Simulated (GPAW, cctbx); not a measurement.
# How the k-point mesh changes the density of KBr

KBr in the cubic space group Fm3̄m; a = 6.694 Å. Three structure factors of the conventional cell, by PBE in GPAW, with meshes from 2 × 2 × 2 to 5 × 5 × 5 at a cutoff of 450 eV. The cell and the atoms were relaxed with PBE first.

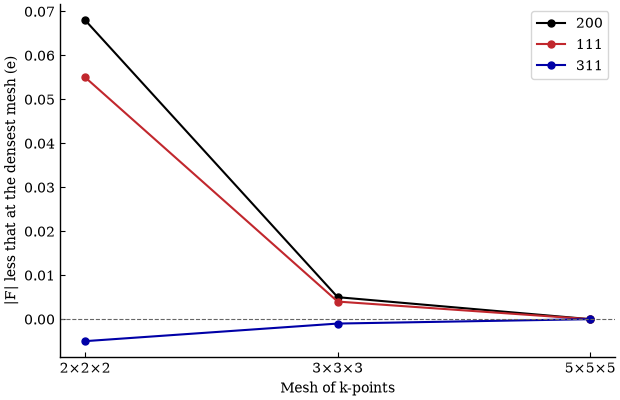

At 2 × 2 × 2 the worst of the three is off by 0.068 e from the last run. From 3 × 3 × 3 on, all three stay within 0.005 e of it. Bonding changes these structure factors by 0.80, 0.79 and 0.29 e.

Unless a measurement is named, the values are calculated.

Wall times of the underlying runs (KBr), on shared hosts:

| program | run | level | atoms | k-mesh | cutoff | hardware | runs | wall time |
| --- | --- | --- | --- | --- | --- | --- | --- | --- |
| GPAW | SCF and density | PBE | 2 | 5×5×5 | 450 eV | 4 MPI ranks of Arm Neoverse N1 | 1 | 7.7 s |
| cctbx | structure factors | – | – | – | – | 1 thread of Arm Neoverse N1 | 3 | 0.45 to 0.49 s each |
| GPAW | SCF and density | PBE | 2 | 3×3×3 | 450 eV | 4 MPI ranks of Arm Neoverse N1 | 1 | 7.4 s |
| GPAW | SCF and density | PBE | 2 | 2×2×2 | 450 eV | 4 MPI ranks of Arm Neoverse N1 | 1 | 6.8 s |

Each time is that of one step. Some steps read the files of earlier runs, which need not all be listed here.
